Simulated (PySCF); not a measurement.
Single-point calculation of CuF

- system: CuF, SMILES [F][Cu]
- method: CCSD(T)/def2-TZVPP, RHF (PySCF 2.14.0)

The geometry was optimised with PBE0-D4/def2-TZVP.

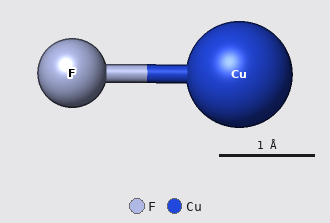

Fig. 1: The structure (ball-and-stick view, seen on its broad side). Sticks mark near contacts.

## The input (input.py)
```python
from pyscf import gto, cc

mol = gto.M(
    atom='''
F    0.756408  -0.234524   0.383146
Cu  -0.759542   0.237004  -0.387879
''',
    verbose=3,
    spin=0,
    charge=0,
    basis='def2-tzvpp',
    max_memory=1860,
)

calc0 = mol.RHF()
calc0.conv_tol = 1e-10
calc0.kernel()
if not calc0.converged:
    calc0 = calc0.newton().run(calc0.mo_coeff, calc0.mo_occ)

mycc = cc.CCSD(calc0, frozen=6)
mycc.kernel()
e_t = mycc.ccsd_t()
e_final = mycc.e_tot + e_t
print('E = %.10f Eh' % e_final)
```

Hardware: 1 thread of Arm Neoverse V2, 24 GiB of memory available, shared host.

Launched with:
```bash
OMP_NUM_THREADS=1 python input.py
```

## Log
```
converged SCF energy = -1738.41757944083
E(CCSD) = -1739.412035309107  E_corr = -0.9944558682743994
CCSD(T) correction = -0.0270288151866961
E = -1739.4390641243 Eh
```

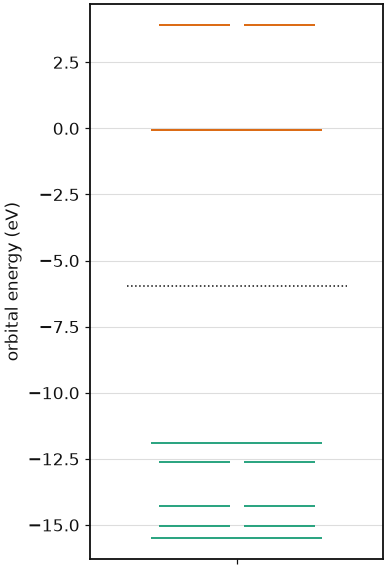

Fig. 2: Orbital energies near the frontier (SCF reference); the dotted line parts filled from empty levels, and levels within 0.02 eV of each other stand side by side. Highest filled −11.91 eV, lowest empty −0.05 eV, 11.86 eV apart.

## Summary

```tsv
quantity	value
outcome	converged
total energy	−1739.439064 hartree
SCF energy	−1738.417579 hartree
correlation energy	−1.021485 hartree
(T) correction	−0.027029 hartree
basis functions	95
T1 diagnostic	0.035
HOMO of the SCF reference	−11.91 eV
LUMO of the SCF reference	−0.05 eV
wall time	66 s
peak memory	0.61 GiB
```

Further notes kept with the run: large T1 diagnostic.
